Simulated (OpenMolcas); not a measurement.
**How basis sets differ on P4 (PPPP tetrahedron)**

The species is P4 (4 atoms), meant as a singlet with charge 0. Geometry: relaxed at GFN2-xTB.

```xyz
4

P     1.2373    0.5087    0.0149
P    -0.5339    0.0901    1.2233
P     0.0501   -1.2845   -0.3712
P    -0.7536    0.6857   -0.8670
```

Each level gives the HOMO–LUMO gap (eV). The values are calculated.

```tsv
level	kind	program	value (eV)	CPU time
HF/STO-3G	Hartree–Fock	OpenMolcas	14.08	2.3 s
HF/3-21G	Hartree–Fock	OpenMolcas	12.51	2.7 s
HF/def2-SVP	Hartree–Fock	OpenMolcas	12.71	5.2 s
HF/6-311G**	Hartree–Fock	OpenMolcas	11.96	14 s
```

The values span 11.96 to 14.08 eV. A Hartree–Fock LUMO above zero doesn't converge with the basis: it sinks as sets grow more diffuse. Orbital gaps aren't excitation energies. CPU times are rough (shared hosts): they show what a rung costs within a factor of a few.

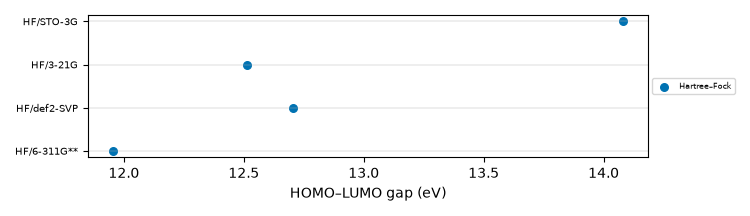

The values of the table, level by level.

Hardware for the timed runs behind this: one thread of Arm Neoverse V1. The machines were shared with other jobs.
